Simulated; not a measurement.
**Molecular dynamics of TiNH₃F₄ (part 1 of 3)**

TiNH₃F₄, computed with RKS PBE0-D4/def2-SVP.

It belongs to a series of runs on one base structure; here: dynamics from the highest image of the converged band.

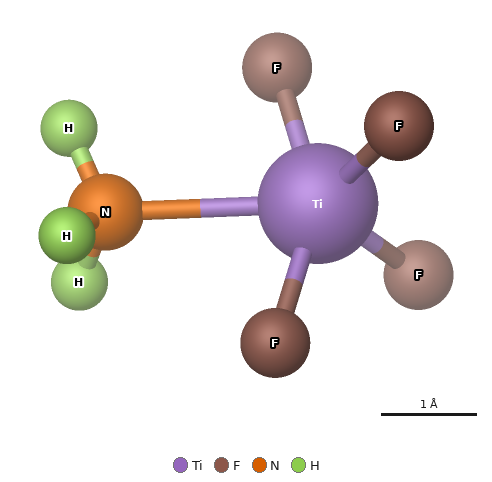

Figure 1. The starting structure (ball-and-stick view, seen at a tilt). Sticks mark near contacts. Bond lengths as drawn: F–Ti 1.73 to 1.78 Å, H–N 1.02 Å and N–Ti 2.24 Å.

**The input**
```yaml
crystal:
  periodic: [false, false, false]
  atoms:
    - { symbol: Ti, position_ang: [-0.186147, 0.267587, 0.022446] }
    - { symbol: F, position_ang: [0.176873, 0.782211, 1.690579] }
    - { symbol: F, position_ang: [1.188244, -0.760138, -0.217276] }
    - { symbol: F, position_ang: [-0.009303, 1.813204, -0.741222] }
    - { symbol: F, position_ang: [-1.26474, -0.474869, -1.187533] }
    - { symbol: "N", position_ang: [-2.003869, -0.341015, 1.180247] }
    - { symbol: H, position_ang: [-2.31552, -1.271572, 0.901668] }
    - { symbol: H, position_ang: [-2.77437, 0.294852, 0.968984] }
    - { symbol: H, position_ang: [-1.82977, -0.310259, 2.184308] }
basis:
  gaussian: { orbitals: def2-SVP }
hamiltonian:
  xc: pbe0
  dispersion: d4
md:
  timestep: 0.5
  n_steps: 200
  ensemble: nve
  temperature: 300.0
  initial_velocities: maxwell_boltzmann
  seed: 8377
```

Hardware: 4 threads of Arm Neoverse V1, 24 GiB of memory available, shared host.

Launch command:
```bash
dft run input.yaml --threads 4 --pin off --max-ram 5120MiB --backend cpu --events-out ev --progress --plain --runs-dir out
```

**Output**
```
Engine: dft, aarch64-unknown-linux-gnu
Functional definition: PBE0
  parameter a = 0.25
  parameter kappa = 0.804
  parameter beta = 0.06672455060314922
  exchange = (1 - a)*pbe_x(kappa = kappa, mu = beta*pi^2/3) + a*exact_x
  correlation = pbe_c(beta = beta)
1275 factors; integrals over basis functions are off by at most 5.7e-4 eV
mean field evaluation 1: about -35487.5559 eV, gradient 8.2e1 eV
mean field evaluation 2: about -35302.1886 eV, gradient 3.7e2 eV
mean field evaluation 4: about -35499.0659 eV, gradient 1.7e1 eV
mean field evaluation 8: about -35499.6868 eV, gradient 5.3e-1 eV
mean field evaluation 16: about -35499.6873 eV, gradient 3.8e-5 eV
mean field -35499.68731680 eV, -1304.5894463401 hartree, gradient 3.8e-5 eV, S^2 0.000000; 0 other end points of the search recorded, 0 dependent functions left out
the calculation of the forces begins
reference -35499.68739500 eV, -1304.5894492140 hartree; 34, 34 occupied and 82, 82 virtual orbitals, 1275 factors
md step     0: t =     0.00 fs  T =   300.0 K  F+E_penalty+E_count = -35499.83111473 eV  E_kin = 0.271446 eV  conserved = -35499.55966873 eV  (28 SCF iters)
these checks for a lower state are left out or cut short: starts, cluster_reference, orbital_swaps, neighbouring_geometries, increment
1275 factors; integrals over basis functions are off by at most 5.4e-4 eV
mean field -35499.67956569 eV, -1304.5891614920 hartree, gradient 2.6e-5 eV, S^2 0.000000; 0 other end points of the search recorded, 0 dependent functions left out
the calculation of the forces begins
reference -35499.67964396 eV, -1304.5891643685 hartree; 34, 34 occupied and 82, 82 virtual orbitals, 1275 factors
md step     1: t =     0.50 fs  T =   291.8 K  F+E_penalty+E_count = -35499.82356229 eV  E_kin = 0.264039 eV  conserved = -35499.55952281 eV  (35 SCF iters)
[... from here on the SCF iterations and repeated set-up lines of each step are left out, up to the last step ...]
md step     2: t =     1.00 fs  T =   270.4 K  F+E_penalty+E_count = -35499.80377023 eV  E_kin = 0.244706 eV  conserved = -35499.55906455 eV  (35 SCF iters)
md step     3: t =     1.50 fs  T =   243.6 K  F+E_penalty+E_count = -35499.77891873 eV  E_kin = 0.220430 eV  conserved = -35499.55848888 eV  (35 SCF iters)
md step     4: t =     2.00 fs  T =   220.8 K  F+E_penalty+E_count = -35499.75788644 eV  E_kin = 0.199797 eV  conserved = -35499.55808951 eV  (35 SCF iters)
md step     5: t =     2.50 fs  T =   208.6 K  F+E_penalty+E_count = -35499.74681103 eV  E_kin = 0.188736 eV  conserved = -35499.55807471 eV  (35 SCF iters)
md step     6: t =     3.00 fs  T =   207.3 K  F+E_penalty+E_count = -35499.74597479 eV  E_kin = 0.187557 eV  conserved = -35499.55841757 eV  (35 SCF iters)
md step     7: t =     3.50 fs  T =   211.4 K  F+E_penalty+E_count = -35499.75017315 eV  E_kin = 0.191288 eV  conserved = -35499.55888536 eV  (35 SCF iters)
md step     8: t =     4.00 fs  T =   213.3 K  F+E_penalty+E_count = -35499.75217986 eV  E_kin = 0.192969 eV  conserved = -35499.55921062 eV  (35 SCF iters)
md step     9: t =     4.50 fs  T =   207.3 K  F+E_penalty+E_count = -35499.74680984 eV  E_kin = 0.187559 eV  conserved = -35499.55925112 eV  (35 SCF iters)
md step    10: t =     5.00 fs  T =   192.5 K  F+E_penalty+E_count = -35499.73319716 eV  E_kin = 0.174170 eV  conserved = -35499.55902688 eV  (35 SCF iters)
md step    11: t =     5.50 fs  T =   172.4 K  F+E_penalty+E_count = -35499.71462248 eV  E_kin = 0.155962 eV  conserved = -35499.55866037 eV  (35 SCF iters)
md step    12: t =     6.00 fs  T =   153.0 K  F+E_penalty+E_count = -35499.69669256 eV  E_kin = 0.138395 eV  conserved = -35499.55829775 eV  (35 SCF iters)
md step    13: t =     6.50 fs  T =   140.4 K  F+E_penalty+E_count = -35499.68505744 eV  E_kin = 0.127000 eV  conserved = -35499.55805715 eV  (35 SCF iters)
md step    14: t =     7.00 fs  T =   138.7 K  F+E_penalty+E_count = -35499.68350340 eV  E_kin = 0.125495 eV  conserved = -35499.55800881 eV  (27 SCF iters)
md step    15: t =     7.50 fs  T =   148.8 K  F+E_penalty+E_count = -35499.69279438 eV  E_kin = 0.134623 eV  conserved = -35499.55817111 eV  (27 SCF iters)
md step    16: t =     8.00 fs  T =   167.8 K  F+E_penalty+E_count = -35499.71036444 eV  E_kin = 0.151854 eV  conserved = -35499.55850997 eV  (30 SCF iters)
md step    17: t =     8.50 fs  T =   190.0 K  F+E_penalty+E_count = -35499.73088441 eV  E_kin = 0.171947 eV  conserved = -35499.55893773 eV  (35 SCF iters)
md step    18: t =     9.00 fs  T =   208.2 K  F+E_penalty+E_count = -35499.74769696 eV  E_kin = 0.188378 eV  conserved = -35499.55931945 eV  (35 SCF iters)
md step    19: t =     9.50 fs  T =   216.0 K  F+E_penalty+E_count = -35499.75496902 eV  E_kin = 0.195466 eV  conserved = -35499.55950274 eV  (35 SCF iters)
md step    20: t =    10.00 fs  T =   210.7 K  F+E_penalty+E_count = -35499.75004354 eV  E_kin = 0.190662 eV  conserved = -35499.55938176 eV  (35 SCF iters)
md step    21: t =    10.50 fs  T =   194.5 K  F+E_penalty+E_count = -35499.73498264 eV  E_kin = 0.176005 eV  conserved = -35499.55897786 eV  (34 SCF iters)
md step    22: t =    11.00 fs  T =   174.2 K  F+E_penalty+E_count = -35499.71612101 eV  E_kin = 0.157646 eV  conserved = -35499.55847511 eV  (34 SCF iters)
md step    23: t =    11.50 fs  T =   158.1 K  F+E_penalty+E_count = -35499.70119603 eV  E_kin = 0.143053 eV  conserved = -35499.55814312 eV  (34 SCF iters)
md step    24: t =    12.00 fs  T =   151.5 K  F+E_penalty+E_count = -35499.69528287 eV  E_kin = 0.137119 eV  conserved = -35499.55816420 eV  (34 SCF iters)
md step    25: t =    12.50 fs  T =   154.3 K  F+E_penalty+E_count = -35499.69807854 eV  E_kin = 0.139577 eV  conserved = -35499.55850142 eV  (35 SCF iters)
md step    26: t =    13.00 fs  T =   160.8 K  F+E_penalty+E_count = -35499.70444025 eV  E_kin = 0.145508 eV  conserved = -35499.55893209 eV  (35 SCF iters)
md step    27: t =    13.50 fs  T =   164.1 K  F+E_penalty+E_count = -35499.70770196 eV  E_kin = 0.148490 eV  conserved = -35499.55921181 eV  (35 SCF iters)
md step    28: t =    14.00 fs  T =   159.3 K  F+E_penalty+E_count = -35499.70339532 eV  E_kin = 0.144177 eV  conserved = -35499.55921783 eV  (35 SCF iters)
md step    29: t =    14.50 fs  T =   146.2 K  F+E_penalty+E_count = -35499.69122103 eV  E_kin = 0.132243 eV  conserved = -35499.55897816 eV  (35 SCF iters)
md step    30: t =    15.00 fs  T =   128.3 K  F+E_penalty+E_count = -35499.67473501 eV  E_kin = 0.116122 eV  conserved = -35499.55861336 eV  (35 SCF iters)
md step    31: t =    15.50 fs  T =   111.9 K  F+E_penalty+E_count = -35499.65954395 eV  E_kin = 0.101281 eV  conserved = -35499.55826288 eV  (35 SCF iters)
md step    32: t =    16.00 fs  T =   102.9 K  F+E_penalty+E_count = -35499.65111991 eV  E_kin = 0.093082 eV  conserved = -35499.55803804 eV  (27 SCF iters)
md step    33: t =    16.50 fs  T =   105.0 K  F+E_penalty+E_count = -35499.65300159 eV  E_kin = 0.094998 eV  conserved = -35499.55800338 eV  (27 SCF iters)
md step    34: t =    17.00 fs  T =   118.9 K  F+E_penalty+E_count = -35499.66572685 eV  E_kin = 0.107553 eV  conserved = -35499.55817388 eV  (30 SCF iters)
md step    35: t =    17.50 fs  T =   141.6 K  F+E_penalty+E_count = -35499.68659608 eV  E_kin = 0.128085 eV  conserved = -35499.55851110 eV  (35 SCF iters)
md step    36: t =    18.00 fs  T =   167.3 K  F+E_penalty+E_count = -35499.71030531 eV  E_kin = 0.151381 eV  conserved = -35499.55892425 eV  (35 SCF iters)
md step    37: t =    18.50 fs  T =   189.1 K  F+E_penalty+E_count = -35499.73042414 eV  E_kin = 0.171144 eV  conserved = -35499.55927999 eV  (35 SCF iters)
md step    38: t =    19.00 fs  T =   201.2 K  F+E_penalty+E_count = -35499.74151616 eV  E_kin = 0.182081 eV  conserved = -35499.55943543 eV  (35 SCF iters)
md step    39: t =    19.50 fs  T =   201.2 K  F+E_penalty+E_count = -35499.74132427 eV  E_kin = 0.182019 eV  conserved = -35499.55930549 eV  (35 SCF iters)
md step    40: t =    20.00 fs  T =   191.3 K  F+E_penalty+E_count = -35499.73200496 eV  E_kin = 0.173073 eV  conserved = -35499.55893180 eV  (35 SCF iters)
md step    41: t =    20.50 fs  T =   177.8 K  F+E_penalty+E_count = -35499.71939408 eV  E_kin = 0.160894 eV  conserved = -35499.55849966 eV  (34 SCF iters)
md step    42: t =    21.00 fs  T =   167.9 K  F+E_penalty+E_count = -35499.71014324 eV  E_kin = 0.151894 eV  conserved = -35499.55824907 eV  (35 SCF iters)
md step    43: t =    21.50 fs  T =   165.5 K  F+E_penalty+E_count = -35499.70810277 eV  E_kin = 0.149785 eV  conserved = -35499.55831818 eV  (35 SCF iters)
md step    44: t =    22.00 fs  T =   169.8 K  F+E_penalty+E_count = -35499.71225253 eV  E_kin = 0.153606 eV  conserved = -35499.55864604 eV  (35 SCF iters)
md step    45: t =    22.50 fs  T =   175.2 K  F+E_penalty+E_count = -35499.71758708 eV  E_kin = 0.158562 eV  conserved = -35499.55902553 eV  (35 SCF iters)
md step    46: t =    23.00 fs  T =   175.7 K  F+E_penalty+E_count = -35499.71820861 eV  E_kin = 0.158958 eV  conserved = -35499.55925034 eV  (35 SCF iters)
md step    47: t =    23.50 fs  T =   167.2 K  F+E_penalty+E_count = -35499.71048894 eV  E_kin = 0.151262 eV  conserved = -35499.55922658 eV  (35 SCF iters)
md step    48: t =    24.00 fs  T =   149.9 K  F+E_penalty+E_count = -35499.69460278 eV  E_kin = 0.135617 eV  conserved = -35499.55898623 eV  (35 SCF iters)
md step    49: t =    24.50 fs  T =   127.6 K  F+E_penalty+E_count = -35499.67413538 eV  E_kin = 0.115499 eV  conserved = -35499.55863616 eV  (35 SCF iters)
md step    50: t =    25.00 fs  T =   106.3 K  F+E_penalty+E_count = -35499.65447251 eV  E_kin = 0.096173 eV  conserved = -35499.55829925 eV  (35 SCF iters)
md step    51: t =    25.50 fs  T =    91.5 K  F+E_penalty+E_count = -35499.64086930 eV  E_kin = 0.082793 eV  conserved = -35499.55807642 eV  (27 SCF iters)
md step    52: t =    26.00 fs  T =    87.1 K  F+E_penalty+E_count = -35499.63682380 eV  E_kin = 0.078795 eV  conserved = -35499.55802914 eV  (31 SCF iters)
md step    53: t =    26.50 fs  T =    93.8 K  F+E_penalty+E_count = -35499.64307410 eV  E_kin = 0.084902 eV  conserved = -35499.55817228 eV  (27 SCF iters)
md step    54: t =    27.00 fs  T =   109.3 K  F+E_penalty+E_count = -35499.65736058 eV  E_kin = 0.098891 eV  conserved = -35499.55847002 eV  (27 SCF iters)
md step    55: t =    27.50 fs  T =   128.4 K  F+E_penalty+E_count = -35499.67501871 eV  E_kin = 0.116183 eV  conserved = -35499.55883583 eV  (35 SCF iters)
md step    56: t =    28.00 fs  T =   145.0 K  F+E_penalty+E_count = -35499.69037965 eV  E_kin = 0.131235 eV  conserved = -35499.55914447 eV  (35 SCF iters)
md step    57: t =    28.50 fs  T =   154.1 K  F+E_penalty+E_count = -35499.69874507 eV  E_kin = 0.139477 eV  conserved = -35499.55926836 eV  (35 SCF iters)
md step    58: t =    29.00 fs  T =   153.8 K  F+E_penalty+E_count = -35499.69833404 eV  E_kin = 0.139194 eV  conserved = -35499.55913967 eV  (35 SCF iters)
md step    59: t =    29.50 fs  T =   146.4 K  F+E_penalty+E_count = -35499.69124871 eV  E_kin = 0.132438 eV  conserved = -35499.55881074 eV  (35 SCF iters)
md step    60: t =    30.00 fs  T =   137.2 K  F+E_penalty+E_count = -35499.68259307 eV  E_kin = 0.124135 eV  conserved = -35499.55845771 eV  (36 SCF iters)
md step    61: t =    30.50 fs  T =   132.0 K  F+E_penalty+E_count = -35499.67777029 eV  E_kin = 0.119481 eV  conserved = -35499.55828934 eV  (36 SCF iters)
md step    62: t =    31.00 fs  T =   133.7 K  F+E_penalty+E_count = -35499.67935183 eV  E_kin = 0.120944 eV  conserved = -35499.55840780 eV  (36 SCF iters)
md step    63: t =    31.50 fs  T =   140.2 K  F+E_penalty+E_count = -35499.68555350 eV  E_kin = 0.126816 eV  conserved = -35499.55873761 eV  (36 SCF iters)
md step    64: t =    32.00 fs  T =   146.2 K  F+E_penalty+E_count = -35499.69134839 eV  E_kin = 0.132263 eV  conserved = -35499.55908522 eV  (36 SCF iters)
md step    65: t =    32.50 fs  T =   146.0 K  F+E_penalty+E_count = -35499.69135167 eV  E_kin = 0.132079 eV  conserved = -35499.55927254 eV  (36 SCF iters)
md step    66: t =    33.00 fs  T =   136.3 K  F+E_penalty+E_count = -35499.68255967 eV  E_kin = 0.123335 eV  conserved = -35499.55922496 eV  (36 SCF iters)
md step    67: t =    33.50 fs  T =   117.8 K  F+E_penalty+E_count = -35499.66557326 eV  E_kin = 0.106596 eV  conserved = -35499.55897772 eV  (36 SCF iters)
md step    68: t =    34.00 fs  T =    94.5 K  F+E_penalty+E_count = -35499.64413569 eV  E_kin = 0.085505 eV  conserved = -35499.55863053 eV  (36 SCF iters)
md step    69: t =    34.50 fs  T =    72.2 K  F+E_penalty+E_count = -35499.62361984 eV  E_kin = 0.065322 eV  conserved = -35499.55829756 eV  (36 SCF iters)
md step    70: t =    35.00 fs  T =    56.5 K  F+E_penalty+E_count = -35499.60923233 eV  E_kin = 0.051158 eV  conserved = -35499.55807405 eV  (27 SCF iters)
md step    71: t =    35.50 fs  T =    51.4 K  F+E_penalty+E_count = -35499.60448604 eV  E_kin = 0.046467 eV  conserved = -35499.55801873 eV  (31 SCF iters)
md step    72: t =    36.00 fs  T =    57.6 K  F+E_penalty+E_count = -35499.61024969 eV  E_kin = 0.052104 eV  conserved = -35499.55814558 eV  (27 SCF iters)
md step    73: t =    36.50 fs  T =    73.1 K  F+E_penalty+E_count = -35499.62452925 eV  E_kin = 0.066110 eV  conserved = -35499.55841945 eV  (27 SCF iters)
md step    74: t =    37.00 fs  T =    93.2 K  F+E_penalty+E_count = -35499.64305055 eV  E_kin = 0.084294 eV  conserved = -35499.55875699 eV  (36 SCF iters)
md step    75: t =    37.50 fs  T =   112.2 K  F+E_penalty+E_count = -35499.66060584 eV  E_kin = 0.101565 eV  conserved = -35499.55904044 eV  (36 SCF iters)
md step    76: t =    38.00 fs  T =   125.7 K  F+E_penalty+E_count = -35499.67290880 eV  E_kin = 0.113755 eV  conserved = -35499.55915379 eV  (36 SCF iters)
md step    77: t =    38.50 fs  T =   131.9 K  F+E_penalty+E_count = -35499.67836387 eV  E_kin = 0.119324 eV  conserved = -35499.55904011 eV  (36 SCF iters)
md step    78: t =    39.00 fs  T =   132.8 K  F+E_penalty+E_count = -35499.67887120 eV  E_kin = 0.120118 eV  conserved = -35499.55875301 eV  (36 SCF iters)
md step    79: t =    39.50 fs  T =   133.2 K  F+E_penalty+E_count = -35499.67893447 eV  E_kin = 0.120481 eV  conserved = -35499.55845333 eV  (36 SCF iters)
md step    80: t =    40.00 fs  T =   138.0 K  F+E_penalty+E_count = -35499.68318583 eV  E_kin = 0.124861 eV  conserved = -35499.55832437 eV  (37 SCF iters)
md step    81: t =    40.50 fs  T =   149.4 K  F+E_penalty+E_count = -35499.69362150 eV  E_kin = 0.135169 eV  conserved = -35499.55845226 eV  (36 SCF iters)
md step    82: t =    41.00 fs  T =   165.3 K  F+E_penalty+E_count = -35499.70830383 eV  E_kin = 0.149534 eV  conserved = -35499.55876977 eV  (36 SCF iters)
md step    83: t =    41.50 fs  T =   180.4 K  F+E_penalty+E_count = -35499.72235176 eV  E_kin = 0.163242 eV  conserved = -35499.55910999 eV  (36 SCF iters)
md step    84: t =    42.00 fs  T =   189.1 K  F+E_penalty+E_count = -35499.73045562 eV  E_kin = 0.171142 eV  conserved = -35499.55931350 eV  (36 SCF iters)
md step    85: t =    42.50 fs  T =   187.9 K  F+E_penalty+E_count = -35499.72934138 eV  E_kin = 0.170038 eV  conserved = -35499.55930305 eV  (36 SCF iters)
md step    86: t =    43.00 fs  T =   176.8 K  F+E_penalty+E_count = -35499.71902889 eV  E_kin = 0.159934 eV  conserved = -35499.55909519 eV  (36 SCF iters)
md step    87: t =    43.50 fs  T =   159.0 K  F+E_penalty+E_count = -35499.70263974 eV  E_kin = 0.143868 eV  conserved = -35499.55877193 eV  (36 SCF iters)
md step    88: t =    44.00 fs  T =   140.0 K  F+E_penalty+E_count = -35499.68515192 eV  E_kin = 0.126711 eV  conserved = -35499.55844118 eV  (36 SCF iters)
md step    89: t =    44.50 fs  T =   125.4 K  F+E_penalty+E_count = -35499.67170854 eV  E_kin = 0.113506 eV  conserved = -35499.55820256 eV  (31 SCF iters)
```

Timing: the PBE0-D4/def2-SVP dynamics run behind this (9 atoms in its input) took 7.6 min of wall time on 4 threads of Arm Neoverse V1. The machine was shared, and the program was a development build.
